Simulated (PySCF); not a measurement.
# C5H7F: what the fields show

Input

```
{"job": {"kind": "nmr", "xc": "PBE0", "basis": "pcSseg-1", "pop": false}, "charge": 0, "multiplicity": 1}
F      1.038600    -1.970100    -0.351600
C      0.364400    -0.967300     0.466300
C      0.898800     0.378200     0.222200
C     -0.083100     1.265700    -0.030100
C     -1.426900     0.659500     0.070900
C     -1.121700    -0.869100     0.024400
H      0.538700    -1.465200     1.404600
H      1.971900     0.573600     0.354300
H      0.183500     2.255600    -0.280500
H     -2.082500     1.004900    -0.769300
H     -1.815900     0.975500     1.100300
H     -1.923600    -1.484200     0.446800
H     -1.094600    -1.027500    -1.085500
```

Run with:

```sh
OMP_NUM_THREADS=1 python probes_run.py task.json out
```

Geometry: GFN2-xTB, MD frame at 250 fs, 300 K.

Method: PySCF, PBE0/pcSseg-1, SCF density, gas phase, non-relativistic.

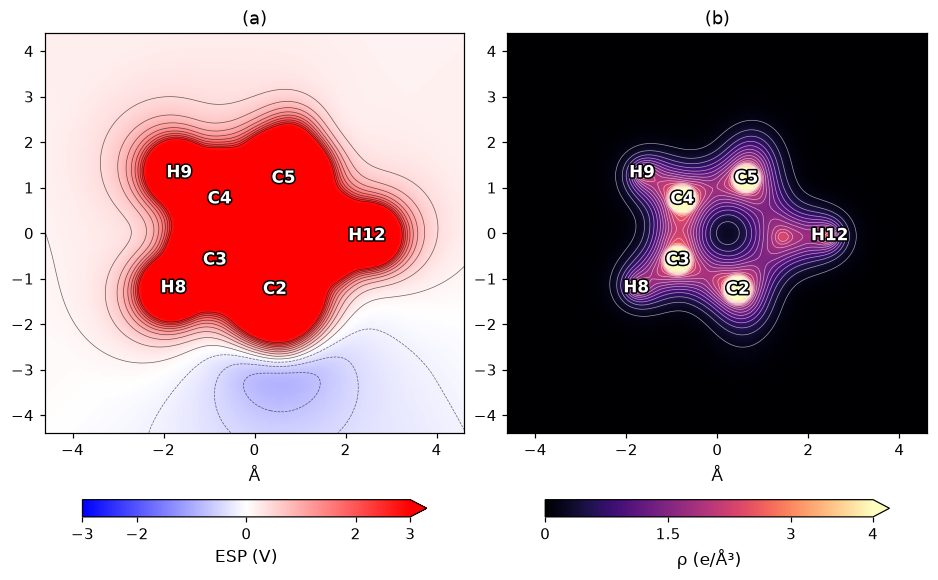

Figure 1. (a) molecular electrostatic potential; (b) electron density on the plane of atoms C2, C3 and C4.

Interpret the plot.

Answer. Atoms in the plane: C and H.
C–C (1.35 Å): ρ is about 2.2 e/Å³ halfway.
C–H (1.06 Å): the density is about 2.1 e/Å³ at the midpoint.
C–C (1.47 Å): ρ at the midpoint is about 1.9 e/Å³.
Outside the dense part of the molecule the potential is most negative (−0.9 V) near F1, which lies off the plane.

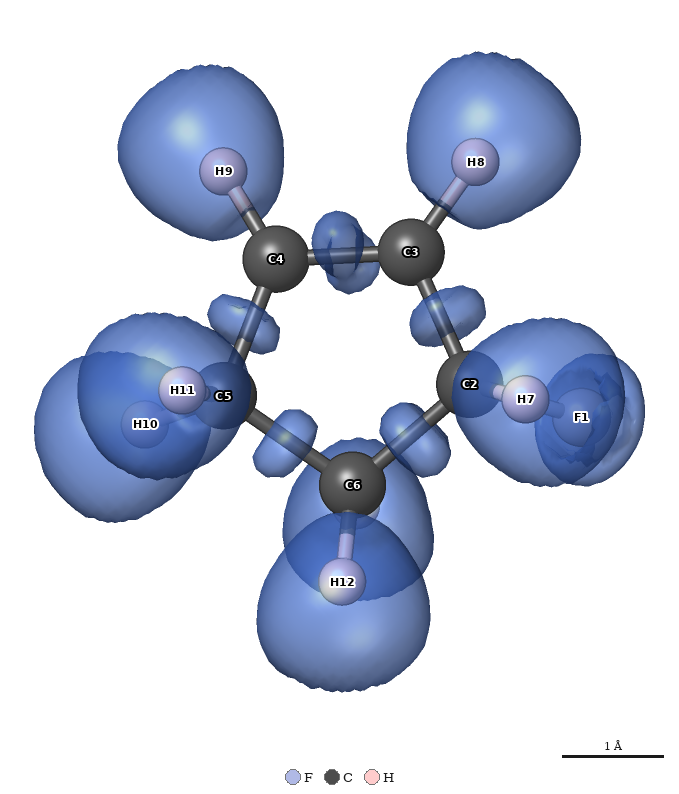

Figure 2. Isosurface of the ELF at 0.85 (blue), seen across its widest extent. Core shells and regions of very low density are left out.

What do the ELF domains correspond to?

Answer. At this value the surface marks out five regions between bonded C–C atoms (shared pairs), seven regions around hydrogen nuclei and one region wrapped around F (its lone pairs, merged into a ring or cap). Along the contacts the grid gives the following. C–C (1.35 Å): the ELF peaks at about 0.90 between the atoms; localised, covalent bonding. C–F (1.46 Å): the ELF peaks at about 0.80 between the atoms, as expected for a shared but strongly polarised pair.

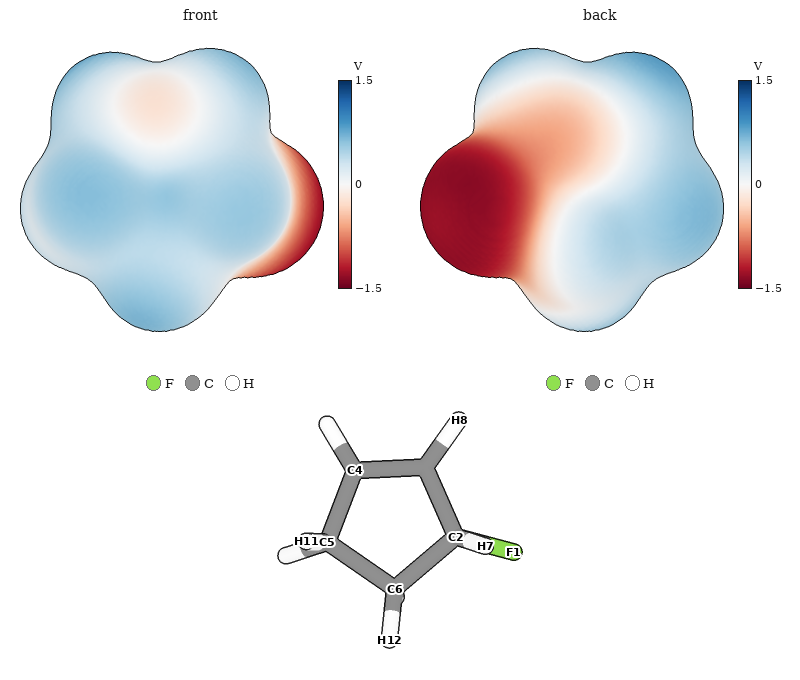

Figure 3. The electrostatic potential painted on the density surface at 0.001 e/bohr³, seen from the front and from behind; the colour scale runs from red (negative) to blue (positive). The bare structure is drawn below in the same view.

Describe the electrostatic potential map.

Answer. The most negative region (about −1.3 V, or −30 kcal/mol for a unit charge) lies over F1, the most positive (about +0.8 V, or +18 kcal/mol for a unit charge) over H9.

The PBE0/pcSseg-1 NMR shielding run behind this (13 atoms in its input) took 45 s (wall time) on one thread of Intel Xeon at 2.5 GHz, with a peak memory of 0.65 GiB. The host was shared with other jobs, which can slow a run.
